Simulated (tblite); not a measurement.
## Frequency calculation, with input and output: C5H11AlBF

The run: frequency calculation of C5H11AlBF. Method and program: GFN2-xTB harmonic vibrations, gas phase (tblite 0.8.0).

It belongs to a series of runs on one base structure; here: H on C replaced by BH2.

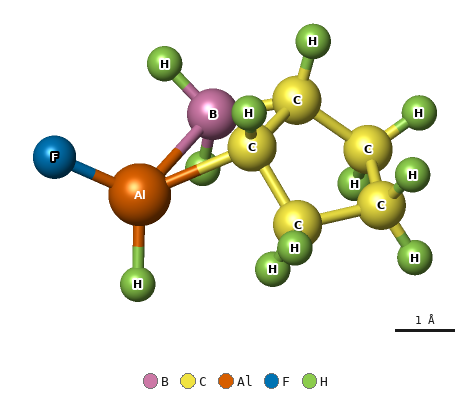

*The structure (ball-and-stick view, seen at a tilt). Sticks mark near contacts.*

Input file
```
{"job": {"kind": "ir", "xc": "GFN2-xTB", "basis": "xTB"}, "charge": 0, "multiplicity": 1}
B     -0.377038    -1.320958     1.034507
C     -0.642589     0.206438     1.097757
C     -1.533811     0.941782     0.098617
C     -0.551465     1.646862    -0.838530
C      0.586431     0.635944    -0.964522
C      0.742840     0.039172     0.438438
Al     1.429472    -1.880430    -0.123950
F      2.509558    -2.807529     0.710216
H     -0.854238    -1.945315     0.123749
H     -0.006742    -1.912788     1.993319
H     -0.601477     0.706600     2.060258
H     -2.142153     0.236799    -0.470159
H     -2.202336     1.645048     0.594383
H     -0.993756     1.905242    -1.800623
H     -0.183037     2.563293    -0.372678
H      0.291890    -0.145031    -1.678743
H      1.517492     1.081149    -1.322870
H      1.509526     0.528245     1.043161
H      1.491628    -2.115273    -1.629791
```

The first line tells a small driver script what to run in tblite; the rest is the geometry in Å.

Hardware: 1 CPU thread, shared host.

Command:
```bash
OMP_NUM_THREADS=1 python <driver script> task.json out
```

Log
```
mode    cm-1     km/mol
  1      61.6      2.73
  2     102.3      1.40
  3     147.9      6.63
  4     175.0      7.41
  5     199.8      0.58
  6     273.8     16.83
  7     327.7     24.94
  8     383.0     12.65
  9     432.8    122.22
 10     485.1     71.54
 11     564.9     14.01
 12     634.4      4.02
 13     659.9     74.77
 14     689.1     46.36
 15     748.0    109.18
 16     784.3     56.18
 17     793.7    202.24
 18     854.8      1.71
 19     891.6      1.45
 20     901.5      3.03
 21     919.1      1.48
 22     976.2      1.69
 23     983.7      3.28
 24    1034.0      7.25
 25    1052.0     11.11
 26    1078.7     16.36
 27    1089.1      0.73
 28    1114.7     38.72
 29    1165.7      0.69
 30    1178.6      3.83
 31    1189.7     15.62
 32    1212.4      1.11
 33    1231.8      1.45
 34    1295.1      2.04
 35    1304.5      0.40
 36    1314.1      0.47
 37    1322.9      4.10
 38    1464.5      0.46
 39    1487.3      0.22
 40    1499.5      0.05
 41    1874.0    285.46
 42    2304.8     96.11
 43    2465.1     90.46
 44    2879.1     27.81
 45    2914.0     19.40
 46    2962.2     34.63
 47    2971.2      4.86
 48    2984.6     77.58
 49    2998.0     34.06
 50    3005.0     57.96
 51    3021.6     85.32
```

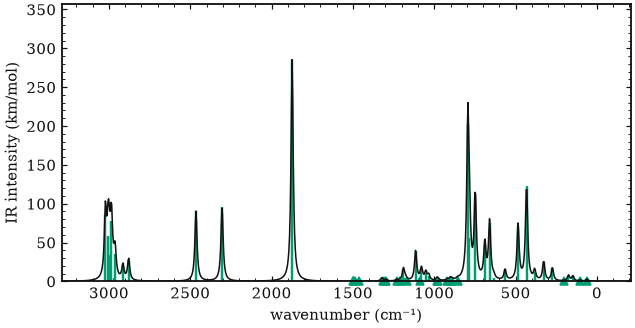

*Harmonic infrared spectrum, unscaled: sticks (degenerate modes added up, dark ones marked on the axis) with a Lorentzian envelope of 16 cm⁻¹ full width, scaled to the tallest stick.*

51 modes from 62 to 3022 cm⁻¹, none imaginary. The strongest line is at 1874 cm⁻¹ (285 km/mol).

Summary

| quantity | value |
| --- | --- |
| outcome | converged |
| total energy | −637.7767 eV |
| zero-point energy | 92.0700 kcal/mol |
| wall time | 1.4 s |
| peak memory | 0.18 GiB |

Hardware used: one thread of Arm Neoverse N1. The machine was shared with other jobs.
